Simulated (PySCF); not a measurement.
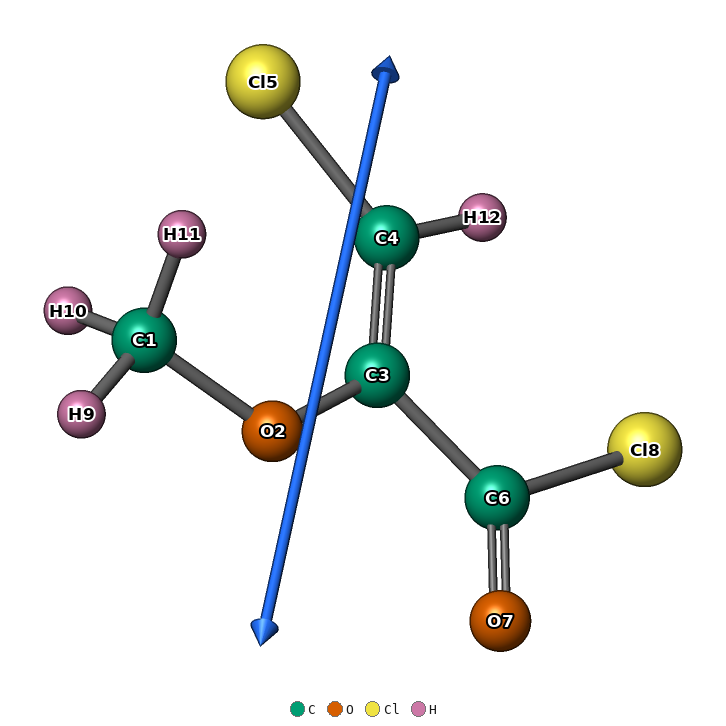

The double arrow shows the direction of the transition dipole to excited singlet state 5 (its length means nothing). The geometry was computed by an optimisation with GFN2-xTB. No frequency run is at hand to confirm it as a minimum. Properties computed with TDDFT CAM-B3LYP/def2-SVPD, vertical, gas phase, core orbitals frozen in the response (PySCF 2.14.0).

**How is the transition polarised?**

Nearly parallel to the C3–C4 bond.

**Where does the transition lie, and how strong is it?**

6.55 eV (189 nm), oscillator strength 0.047, mainly HOMO−3 → LUMO (weight 0.88); transition dipole 1.38 D.

Cost: the TDDFT CAM-B3LYP/def2-SVPD run behind this (12 atoms in its input) took 51 s on one thread of Arm Neoverse V1, with a peak memory of 0.96 GiB. The host was shared with other jobs.
